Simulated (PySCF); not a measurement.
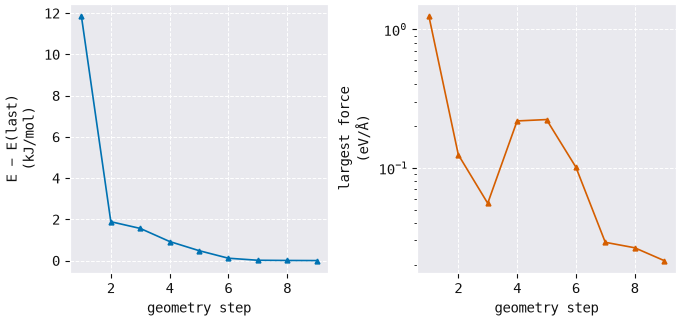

History of a geometry optimisation.

- system: C3H7FSi (SMILES FC1C[SiH2]C1)
- method: PySCF, PBE0-D3(BJ)/def2-SVP, geometry optimisation

**How did the optimisation end?**

The optimisation met its thresholds at geometry 9, counting the start as the first. The energy fell by about 12 kJ/mol from the first step to the last. The largest force goes from about 1.2 eV/Å at the start to 0.021 eV/Å at the end.

**By which step was nine tenths of the energy gained?**

By step 4 of 9.

Time and hardware: the PBE0-D3(BJ)/def2-SVP geometry optimisation behind this (12 atoms in its input) took 32 s (wall time) on one thread (processor not recorded).
